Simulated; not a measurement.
## Alpha-In2S3 ferroelectric layer monolayer in a perpendicular field

Aim: how the alpha-In2S3 ferroelectric layer monolayer screens a field along its normal, and what the field does to its bands. A positive field points along +c.

Method: plane-wave DFT, PBE-D3(BJ), built-in PAW (set soft_1); PAW set soft_1.

**1. Set-up**

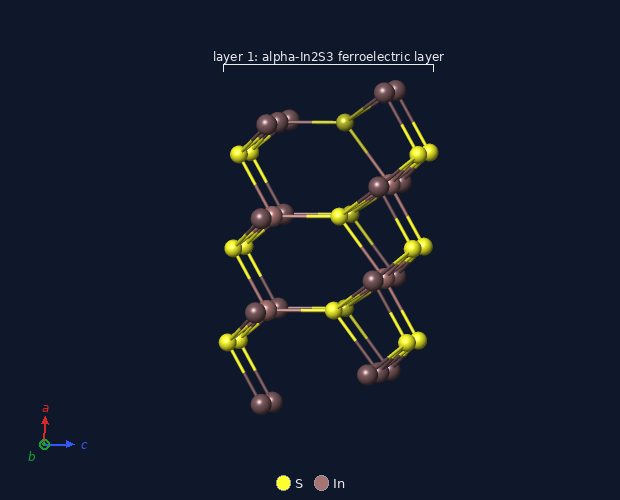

Start, viewed from the side, with the c axis across the page; sulfur yellow, indium brown. 2×1×1 cells are drawn. Some periodic images of atoms are drawn too.

The cell holds 5 atoms: 3 S and 2 In. Cell: a = 3.940 Å, b = 3.940 Å, c = 44.225 Å, α = 90.0°, β = 90.0°, γ = 120.0°. Vacuum lies along c.

**2. Relaxing the slab**

The starting cell is a guess, so the in-plane lattice and the atoms are relaxed first, with the slab cut off from its images along the normal.

Contents of input.yaml:

```yaml
crystal:
  lattice:
    - [3.94, 0.0, 0.0]
    - [-1.97, 3.4121400909, 0.0]
    - [0.0, 0.0, 44.2250659216]
  atoms:
    - { symbol: S, position: [0.0, 0.0, 0.4250982923] }
    - { symbol: In, position: [0.3333333333, 0.6666666667, 0.4530998919] }
    - { symbol: S, position: [0.3333333333, 0.6666666667, 0.5089505718] }
    - { symbol: In, position: [0.6666666667, 0.3333333333, 0.5466371936] }
    - { symbol: S, position: [0.0, 0.0, 0.5749017077] }
  periodic: [true, true, false]
kpoints:
  mp_grid: { grid: [12, 12, 1] }
hamiltonian:
  xc: pbe
  dispersion: d3bj
  pseudopotentials: { kind: paw, paw: { folder: soft_1 } }
scf:
  occupations: { method: fermi_dirac, width: 0.05 }
  convergence: { dr2_threshold: 1.0e-09 }
relax:
  f_tol: 0.004
  max_steps: 90
  cell: {}
output:
  write_potential: true
  write_density: true
  volumetric_format: npy
```

Launch:

```console
$ dft run input.yaml --threads 2 --pin off --max-ram 3072MiB --backend cpu --events-out ev --progress --plain --runs-dir out
```

Numbers of over 12 decimals in the logs are rounded to 6 here.

Output:

```text
Warning: relax.cell: scf.convergence.dr2_threshold = 1e-9 eV is looser than the 1.8090195166e-10 eV advised for a relaxation that steers and ends on the stress (1e-10 eV for each atom of the cell: 5, times the square of relax.cell.stress_2d_tol = 0.05 N/m over 16.6 Å (the atoms' height at the walk's start and 5 Å past either face), 3.008e-2 GPa, over a crystal's default 0.05). What an SCF threshold leaves in a stress goes as its square root, and in the free energy as the threshold itself, and one threshold admits the most on a small cell: [figures from the program's tests cut] Set scf.convergence.dr2_threshold to 1.8090195166e-10 eV or tighter. [rest of the remark cut]
Engine: dft, aarch64-unknown-linux-gnu
Pseudopotentials: kind: paw
Pseudopotential: S, paw, valence charge 6, recommended cutoff 420 eV (normal), soft_1/S.paw
Pseudopotential: In, paw, valence charge 13, recommended cutoff 420 eV (normal), soft_1/In.paw
Functional definition: PBE
  parameter kappa = 0.804
  parameter beta = 0.066725
  exchange = pbe_x(kappa = kappa, mu = beta*pi^2/3)
  correlation = pbe_c(beta = beta)
Crystal: 5 atoms, lattice volume = 594.554 Å³
Basis set: ecut = 420 eV, 11739 PW (Γ), exchange–correlation on 54×54×600 points (8 copies of the dense FFT grid, shifted against one another)
Bands: 27, of which v1, the nominal top of the filled ones, is band 22 counted from 1 (21 counted from 0)
Symmetry: 6 space group operations
Space group: P3m1 (ITA 156), of the structure as read, at distance tolerance 8.4e-5 Å
k-points: 19 of 144 (time reversal used)
Non-local potential: S, projectors of the file, l = 0: 2, l = 1: 2, l = 2: 1
Non-local potential: In, projectors of the file, l = 0: 2, l = 1: 2, l = 2: 2, l = 3: 1
PAW form: soft (Blöchl's): semilocal exchange-correlation on the pseudo side does not see the compensation charge
PAW one-centre angular grid: S, 110 points (default); XC on 64 Gauss nodes
PAW one-centre angular grid: In, 590 points (default); XC on 64 Gauss nodes
Initial density: superposition of atomic densities (neutral atoms: chi_scale 0, normalization atom)
Initial wavefunctions: pseudopotential atomic-orbital guess
Functional: x = pbe(κ = 0.804, μ = 0.219515), c = pbe(β = 0.066725)
SCF iter   1: F=—  HF=-13907.057181 eV  |F-HF|=—  |Δ(HF+E_count)|=         —  Δρ=1.90e-2  dr2=5.05e0  ethr=3.10e-3  ⟨swp⟩=17.4  Hψ=4468  notcnv=0
preconditioner: auto → Resta (q_TF=auto, 1.768 Å⁻¹)  ε∞=1.7  [insulator: Δε(μ)=2.132 eV  Ē_g=12.524 eV  σ=0.050 eV  W_gap=1.00  n_scr=24 (ndim 8)  ℏωp=10.1 eV  f_vac=0.760  D(μ)=0.00/eV (n_scr^D=0)  ε∞_Penn≈1.7  vacuum switching on, ρ_ref=1.1e-2 e/Å³]
SCF iter   2: F=—  HF=-13906.272091 eV  |F-HF|=—  |Δ(HF+E_count)|=   7.85e-1  Δρ=1.13e-2  dr2=8.81e0  ethr=3.10e-3  ⟨swp⟩=6.1  Hψ=1662  notcnv=0  defer=17
preconditioner: auto → LDOS  [metal: Δε(μ)=0.116 eV  Ē_g=12.572 eV  σ=0.050 eV  W_gap=0.47  n_scr=24 (ndim 8)  ℏωp=10.1 eV  f_vac=0.763  D(μ)=1.02/eV (n_scr^D=6)  β→1.0]
SCF iter   3: F=—  HF=-13905.817789 eV  |F-HF|=—  |Δ(HF+E_count)|=   4.54e-1  Δρ=5.33e-3  dr2=5.32e-1  ethr=3.10e-3  ⟨swp⟩=4.8  Hψ=1011  notcnv=0
SCF iter   4: F=—  HF=-13905.832324 eV  |F-HF|=—  |Δ(HF+E_count)|=   1.45e-2  Δρ=3.25e-3  dr2=4.47e-1  ethr=1.21e-3  ⟨swp⟩=5.1  Hψ=1373  notcnv=0  defer=14
SCF iter   5: F=—  HF=-13905.764407 eV  |F-HF|=—  |Δ(HF+E_count)|=   6.79e-2  Δρ=1.08e-3  dr2=1.57e-2  ethr=1.02e-3  ⟨swp⟩=4.5  Hψ=958  notcnv=0  defer=9
SCF iter   6: F=—  HF=-13905.761655 eV  |F-HF|=—  |Δ(HF+E_count)|=   2.75e-3  Δρ=4.23e-4  dr2=2.41e-3  ethr=3.57e-5  ⟨swp⟩=3.7  Hψ=1395  notcnv=0  defer=9
SCF iter   7: F=—  HF=-13905.761358 eV  |F-HF|=—  |Δ(HF+E_count)|=   2.97e-4  Δρ=1.40e-4  dr2=2.15e-4  ethr=5.48e-6  ⟨swp⟩=3.2  Hψ=1019  notcnv=0  defer=9
SCF iter   8: F=—  HF=-13905.761374 eV  |F-HF|=—  |Δ(HF+E_count)|=   1.58e-5  Δρ=6.23e-5  dr2=4.56e-5  ethr=4.90e-7  ⟨swp⟩=2.8  Hψ=1058  notcnv=0  defer=9
SCF iter   9: F=—  HF=-13905.761285 eV  |F-HF|=—  |Δ(HF+E_count)|=   8.87e-5  Δρ=2.25e-5  dr2=2.52e-6  ethr=1.04e-7  ⟨swp⟩=2.7  Hψ=890  notcnv=0  defer=9
SCF iter  10: F=—  HF=-13905.761272 eV  |F-HF|=—  |Δ(HF+E_count)|=   1.32e-5  Δρ=6.99e-6  dr2=8.95e-7  ethr=5.72e-9  ⟨swp⟩=2.9  Hψ=1049  notcnv=0  defer=9
SCF iter  11: F=—  HF=-13905.761272 eV  |F-HF|=—  |Δ(HF+E_count)|=   3.91e-7  Δρ=2.11e-6  dr2=9.05e-8  ethr=2.03e-9  ⟨swp⟩=2.3  Hψ=788  notcnv=0  defer=9
SCF iter  12: F=—  HF=-13905.761272 eV  |F-HF|=—  |Δ(HF+E_count)|=   1.54e-8  Δρ=6.66e-7  dr2=3.25e-9  ethr=2.06e-10  ⟨swp⟩=2.8  Hψ=817  notcnv=0  defer=9
SCF iter  13: F=—  HF=-13905.761272 eV  |F-HF|=—  |Δ(HF+E_count)|=   2.90e-9  Δρ=2.64e-7  dr2=1.25e-9  ethr=2.27e-12  ⟨swp⟩=12.2  Hψ=4551  notcnv=0
SCF iter  14: F=—  HF=-13905.761272 eV  |F-HF|=—  |Δ(HF+E_count)|=  4.02e-10  Δρ=1.93e-7  dr2=1.73e-9  ethr=2.27e-12  ⟨swp⟩=11.0  Hψ=3857  notcnv=0
SCF iter  15: F=-13905.761272 eV  HF=-13905.761272 eV  |F-HF|=4.73e-11  |Δ(HF+E_count)|=  1.75e-10  Δρ=9.38e-8  dr2=3.42e-10  ethr=2.27e-12  ⟨swp⟩=8.0  Hψ=3453  notcnv=0
SCF 1 converged in 15 iterations: F = -13905.761272 eV  dr2 = 3.42e-10
  greatest PAW one-centre occupation: 0.985 electrons in one spin orbital (limit 2), on the In atom at site 3 (counted from 0), in its partial waves of l = 2
relax step   1: F+E_penalty+E_count = -13905.76127236 eV  Δ(F+E_penalty+E_count) = +0.000e0 eV  max|allowed force component| = 7.129e-1 eV/Å  Δτ_max = 0.0000 Å  P = -3.096 N/m  Ω = 594.554 Å³  fix = [c, alpha, beta]  reactions: c -0.000 N/m  (15 SCF iters, accepted)
Crystal: 5 atoms, lattice volume = 584.980 Å³
Basis set: ecut = 420 eV, 11595 PW (Γ), exchange–correlation on 54×54×600 points (8 copies of the dense FFT grid, shifted against one another)
Initial density: handed on by an earlier stage of this run
Initial wavefunctions: those handed on with the density
iter 1 solved again at ethr=2.71e-4 eV; its pass at ethr=3.10e-3 eV (dr2=1.19e-1 eV) is discarded
SCF iter   1: F=—  HF=-13905.878230 eV  |F-HF|=—  |Δ(HF+E_count)|=         —  Δρ=3.88e-3  dr2=1.21e-1  ethr=2.71e-4  ⟨swp⟩=2.8  Hψ=4594  notcnv=0
preconditioner: auto → Resta (q_TF=auto, 1.773 Å⁻¹)  ε∞=1.6  [insulator: Δε(μ)=1.264 eV  Ē_g=13.118 eV  σ=0.050 eV  W_gap=1.00  n_scr=24 (ndim 8)  ℏωp=10.2 eV  f_vac=0.775  D(μ)=0.00/eV (n_scr^D=0)  ε∞_Penn≈1.6  vacuum switching on, ρ_ref=1.2e-2 e/Å³]
SCF iter   2: F=—  HF=-13905.880708 eV  |F-HF|=—  |Δ(HF+E_count)|=   2.48e-3  Δρ=2.27e-3  dr2=2.30e-1  ethr=2.71e-4  ⟨swp⟩=5.6  Hψ=1500  notcnv=0  defer=7
SCF iter   3: F=—  HF=-13905.862982 eV  |F-HF|=—  |Δ(HF+E_count)|=   1.77e-2  Δρ=1.68e-3  dr2=5.33e-2  ethr=2.71e-4  ⟨swp⟩=5.4  Hψ=1226  notcnv=0  defer=12
[...]
SCF iter   6: F=—  HF=-13905.875198 eV  |F-HF|=—  |Δ(HF+E_count)|=   6.57e-5  Δρ=2.07e-5  dr2=6.96e-6  ethr=3.00e-8  ⟨swp⟩=3.3  Hψ=1085  notcnv=0  defer=15
SCF iter   7: F=—  HF=-13905.875199 eV  |F-HF|=—  |Δ(HF+E_count)|=   8.23e-7  Δρ=9.43e-6  dr2=6.88e-7  ethr=1.58e-8  ⟨swp⟩=2.9  Hψ=863  notcnv=0  defer=15
SCF iter   8: F=—  HF=-13905.875175 eV  |F-HF|=—  |Δ(HF+E_count)|=   2.37e-5  Δρ=3.26e-6  dr2=6.48e-8  ethr=1.56e-9  ⟨swp⟩=2.9  Hψ=953  notcnv=0  defer=15
SCF iter   9: F=—  HF=-13905.875175 eV  |F-HF|=—  |Δ(HF+E_count)|=   2.82e-8  Δρ=9.78e-7  dr2=4.42e-9  ethr=1.47e-10  ⟨swp⟩=3.4  Hψ=1180  notcnv=0  defer=15
SCF iter  10: F=-13905.875175 eV  HF=-13905.875175 eV  |F-HF|=1.86e-10  |Δ(HF+E_count)|=   3.03e-9  Δρ=2.44e-7  dr2=3.43e-10  ethr=2.27e-12  ⟨swp⟩=12.6  Hψ=4557  notcnv=0
SCF 3 converged in 10 iterations: F = -13905.875175 eV  dr2 = 3.43e-10
relax step   3: F+E_penalty+E_count = -13905.87517549 eV  Δ(F+E_penalty+E_count) = -1.774e-2 eV  max|allowed force component| = 1.274e-1 eV/Å  Δτ_max = 0.0666 Å  P = -0.282 N/m  Ω = 580.747 Å³  energy of the carried Pulay correction = +3.628e-4 eV  fix = [c, alpha, beta]  reactions: c -0.000 N/m  (10 SCF iters, accepted)
[...]
relax step   4: F+E_penalty+E_count = -13905.87655531 eV  Δ(F+E_penalty+E_count) = -1.380e-3 eV  max|allowed force component| = 4.644e-2 eV/Å  Δτ_max = 0.0080 Å  P = -0.128 N/m  Ω = 578.432 Å³  energy of the carried Pulay correction = +4.245e-4 eV  fix = [c, alpha, beta]  reactions: c -0.000 N/m  (9 SCF iters, accepted)
[...]
relax step   5: F+E_penalty+E_count = -13905.87683105 eV  Δ(F+E_penalty+E_count) = -2.757e-4 eV  max|allowed force component| = 3.357e-3 eV/Å  Δτ_max = 0.0031 Å  P = -0.011 N/m  Ω = 577.113 Å³  energy of the carried Pulay correction = +4.598e-4 eV  fix = [c, alpha, beta]  reactions: c -0.000 N/m  (8 SCF iters, accepted)
Initial wavefunctions: pseudopotential atomic-orbital guess (no wavefunctions were taken with the density)
iter 1 solved again at ethr=2.11e-6 eV; its pass at ethr=3.10e-3 eV (dr2=9.27e-4 eV) is discarded
SCF iter   1: F=—  HF=-13905.876458 eV  |F-HF|=—  |Δ(HF+E_count)|=         —  Δρ=1.64e-5  dr2=7.59e-7  ethr=2.11e-6  ⟨swp⟩=4.4  Hψ=6592  notcnv=0
eigensolver tolerance schedule: the retry pair's looser diagonalisation over-reported the residual by 1220.94 of it (diagonalisation noise at 4.91 of the residual, at the tolerance the schedule requests for it); recorded, not acted on — ethr = c·dr2/N_el stays at c = 1.0e-1
preconditioner: auto → Resta (q_TF=auto, 1.777 Å⁻¹)  ε∞=1.6  [insulator: Δε(μ)=1.228 eV  Ē_g=13.051 eV  σ=0.050 eV  W_gap=1.00  n_scr=24 (ndim 8)  ℏωp=10.3 eV  f_vac=0.770  D(μ)=0.00/eV (n_scr^D=0)  ε∞_Penn≈1.6  vacuum switching on, ρ_ref=1.2e-2 e/Å³]
SCF iter   2: F=—  HF=-13905.876378 eV  |F-HF|=—  |Δ(HF+E_count)|=   8.05e-5  Δρ=9.36e-6  dr2=1.30e-6  ethr=1.73e-9  ⟨swp⟩=5.4  Hψ=1862  notcnv=0
SCF iter   3: F=—  HF=-13905.876377 eV  |F-HF|=—  |Δ(HF+E_count)|=   1.11e-7  Δρ=5.73e-6  dr2=5.38e-7  ethr=1.73e-9  ⟨swp⟩=2.4  Hψ=771  notcnv=0
SCF iter   4: F=—  HF=-13905.876377 eV  |F-HF|=—  |Δ(HF+E_count)|=   5.64e-9  Δρ=3.16e-6  dr2=2.19e-7  ethr=1.22e-9  ⟨swp⟩=2.5  Hψ=681  notcnv=0
SCF iter   5: F=—  HF=-13905.876377 eV  |F-HF|=—  |Δ(HF+E_count)|=   1.09e-8  Δρ=1.80e-6  dr2=1.67e-8  ethr=4.97e-10  ⟨swp⟩=2.0  Hψ=615  notcnv=0
SCF iter   6: F=—  HF=-13905.876377 eV  |F-HF|=—  |Δ(HF+E_count)|=   2.90e-9  Δρ=9.53e-7  dr2=4.89e-9  ethr=3.80e-11  ⟨swp⟩=3.1  Hψ=1006  notcnv=0
SCF iter   7: F=-13905.876377 eV  HF=-13905.876377 eV  |F-HF|=5.04e-10  |Δ(HF+E_count)|=  1.04e-10  Δρ=3.02e-7  dr2=8.21e-10  ethr=2.27e-12  ⟨swp⟩=14.6  Hψ=5354  notcnv=0
SCF 6 converged in 7 iterations: F = -13905.876377 eV  dr2 = 8.21e-10
relax step   6: F+E_penalty+E_count = -13905.87637742 eV  Δ(F+E_penalty+E_count) = +4.536e-4 eV  max|allowed force component| = 3.324e-3 eV/Å  Δτ_max = 0.0000 Å  P = -0.012 N/m  Ω = 577.113 Å³  fix = [c, alpha, beta]  reactions: c -0.000 N/m  stress off target by 1.21e-2 N/m on what of the cell is left free  SCF on the basis re-selected at this cell (its energy is not comparable with the rows above)  (7 SCF iters)
basis re-selected at this cell: Δ(F+E_penalty+E_count) = +4.536e-4 eV, ΔP = -0.001 N/m vs the last step (what re-selecting the basis moved, of the pressure what is left beyond the Pulay correction that the steps carried, after the strain that the cell walked since its last selection, with what the two solves' SCF thresholds leave and, on support functions, any second-order correction that the steps lacked; it is no m [...]
WARN: The input density's exchange-correlation potential varies sharply where the density is thin. Do not read a vacuum level from v_tot or v_xc, or from such a field of the output density. On a cell that repeats whose density bears no net charge and no dipole along the vacuum's axis use v_es (v_loc + v_h of the components); under efield.dipole_correction with no amplitude use v_es + v_field, which holds any external [...]
SCF converged after 7 iterations
Free energy (F): -13905.876377 eV
Harris-Foulkes:  -13905.876377 eV  (|F-HF|=5.04e-10)
Internal energy: -13905.876377 eV  (E = F + TS)
E sigma→0 (E₀):  -13905.876377 eV
Entropy (-TS):   -0.000000 eV (-0.000 meV/atom)
Fermi energy:    -5.614903 eV
--- Per-component energies (eV) ---
  E_band       = -669.108208
  E_kinetic    = 752.932379
  E_local      = -115187.548788  (includes V_loc(G=0)·N_el)
  E_nonlocal   = 759.647069
  E_hartree    = 57009.049243
  E_xc         = -549.629623
  E_vxc        = -423.221998  (∫ρ·V_xc dr)
  E_paw        = -10248.385994  (= ΣΔE_a)
  E_vpaw       = -589.019546  (= ΣTr[D̂ρ^β])
  E_aug_tail   = 0.000300  (compensation charges beyond the density's cutoff)
  E_ewald      = 53559.235964
  E_disp       = -1.176928  (pairwise vdW)
  E_smearing   = -0.000000  (= −TS)
  E_closure    = -0.000000  (closes the sum)
  Σ components = -13905.876377   (vs F -13905.876377, Δ=0.00e0)
--- Forces (eV/Å), atoms counted from 1 ---
  atom   1  S      0.00000000    -0.00000000    -0.00014558
  atom   2  In     0.00000000     0.00000000    -0.00116044
  atom   3  S     -0.00000000     0.00000000     0.00332466
  atom   4  In    -0.00000000    -0.00000000    -0.00221570
  atom   5  S      0.00000000     0.00000000     0.00020214
  max |Σ_I F_I| component: 5.09e-6 eV/Å
--- 2D stress c σ (N/m, compression-positive) ---
       -0.012081      -0.000000      -0.000000
        0.000000      -0.012081      -0.000000
       -0.000000      -0.000000      -0.000000
  P = ½ c Tr σ = -0.0121 N/m
--- Band table (eV; the first three rows and the last of 19) ---
  k-point 0: bands = [... 18 lower, -6.7276, -6.7276, -6.3416, -6.3416, -5.0724, -3.5212, -2.0313, -1.1485, ... 1 higher]
  k-point 1: bands = [... 18 lower, -6.9265, -6.8654, -6.5659, -6.3113, -4.7675, -3.2406, -1.7536, -1.3515, ... 1 higher]
  k-point 2: bands = [... 18 lower, -7.2607, -7.1566, -6.8137, -6.3005, -4.2446, -2.8992, -1.9749, -1.1378, ... 1 higher]
  k-point 18: bands = [... 18 lower, -8.4578, -8.3789, -7.6942, -6.5141, -3.4249, -3.2292, -1.8430, -0.9827, ... 1 higher]
  the weakly bound empty levels are not read free of the cell's end (no_gap_told)
--- Relaxed structure (5 steps of the walk, 5 accepted, 1 SCFs on fresh bases) ---
  F+E_penalty+E_count = -13905.87637742 eV   max|allowed force component| = 3.324e-3 eV/Å   (the final SCF, on the basis selected at the relaxed cell)
  cell:  # Å, volume = 577.1132 Å³
    - [3.881780, 0, 0]
    - [-1.940890, 3.361720, 0]
    - [0, 0, 44.2250659216]
  atoms:
    - { symbol: S, position: [-1.1080263006969698e-17, -3.3306690739077814e-17, 0.428086] }
    - { symbol: In, position: [0.333333, 0.666667, 0.454349] }
    - { symbol: S, position: [0.333333, 0.666667, 0.508503] }
    - { symbol: In, position: [0.666667, 0.333333, 0.545098] }
    - { symbol: S, position: [-1.760778365080596e-17, -3.3306690739077814e-17, 0.572651] }
```

Run time: 92 s. Hardware: 2 threads of Arm Neoverse V2, shared host; peak memory 0.77 GiB; 3.1 min of CPU time.

The steps of the relaxation:

| step | energy less that of the first step (eV) | largest force component (eV/Å) | volume (Å³) |
| --- | --- | --- | --- |
| 1 | 0.0000 | 0.7129 | 594.55 |
| 2 | -0.0962 | 0.3583 | 584.98 |
| 3 | -0.1139 | 0.1274 | 580.75 |
| 4 | -0.1153 | 0.0464 | 578.43 |
| 5 | -0.1156 | 0.0034 | 577.11 |
| 6* | -0.1151 | 0.0033 | 577.11 |

Relaxation steps marked * repeat the geometry before them on a plane-wave basis chosen anew for their cell, so energy and pressure can jump there.

Forces are held to the 6 operations that the run works with; a distortion that breaks them can't arise in this run.

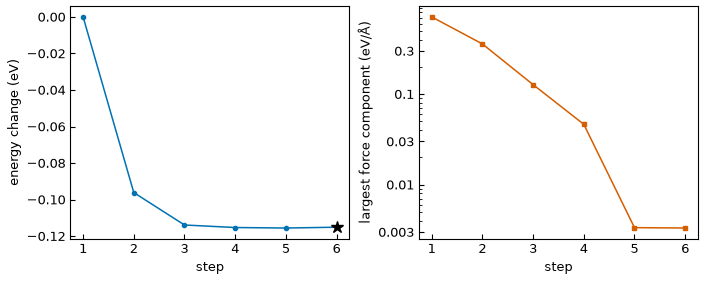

Energy and largest force along the relaxation. Stars mark steps on a basis chosen anew.

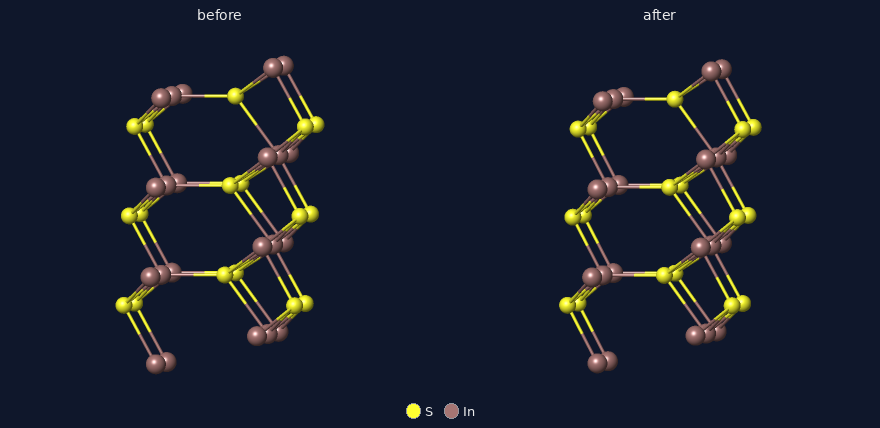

The structure before and after the relaxation, drawn at the same scale.

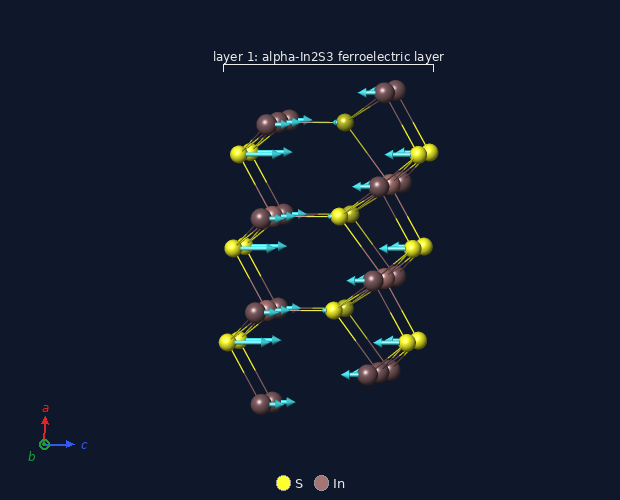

Displacements in the relaxation, exaggerated, measured against the changing cell; the longest in the cell stands for 0.13 Å. 2×1×1 cells are drawn. Some periodic images of atoms are drawn too.

| cell as run | before | after | change |
| --- | --- | --- | --- |
| a (Å) | 3.940 | 3.882 | -1.5 % |
| b (Å) | 3.940 | 3.882 | -1.5 % |

The atoms that moved most (Å, along periodic axes as changes of fractional coordinates times the final cell, across vacuum about the mean position):

| atom | dx | dy | dz | length |
| --- | --- | --- | --- | --- |
| S1 | 0.000 | 0.000 | 0.132 | 0.132 |
| S5 | 0.000 | 0.000 | -0.100 | 0.100 |
| In4 | 0.000 | 0.000 | -0.068 | 0.068 |
| In2 | 0.000 | 0.000 | 0.055 | 0.055 |
| S3 | 0.000 | 0.000 | -0.020 | 0.020 |

Final coordinates:

```xyz
5
Lattice="3.8818 0.0000 0.0000 -1.9409 3.3617 0.0000 0.0000 0.0000 44.2251" Properties=species:S:1:pos:R:3
S     0.0000    0.0000   18.9321
In    0.0000    2.2411   20.0936
S     0.0000    2.2411   22.4886
In    1.9409    1.1206   24.1070
S     0.0000    0.0000   25.3255
```

The lattice constant a goes from 3.940 to 3.882 Å.

(Part 1 of 2 ends here.)

[Logs are printed without paths, hosts, clocks, repeated set-up lines and the standing remarks that a program may print on its own settings, such as how far it seeks lower states.]

[Hosts, paths, dates, database ids (printed as entryN), source tags and the programs' standing remarks are cut or masked in the printed files.]

[Maps of the electrostatic potential energy from the program leave out the sawtooth potential of an applied field or a dipole correction, so their vacuum need not be flat; planar profiles and work functions include it.]
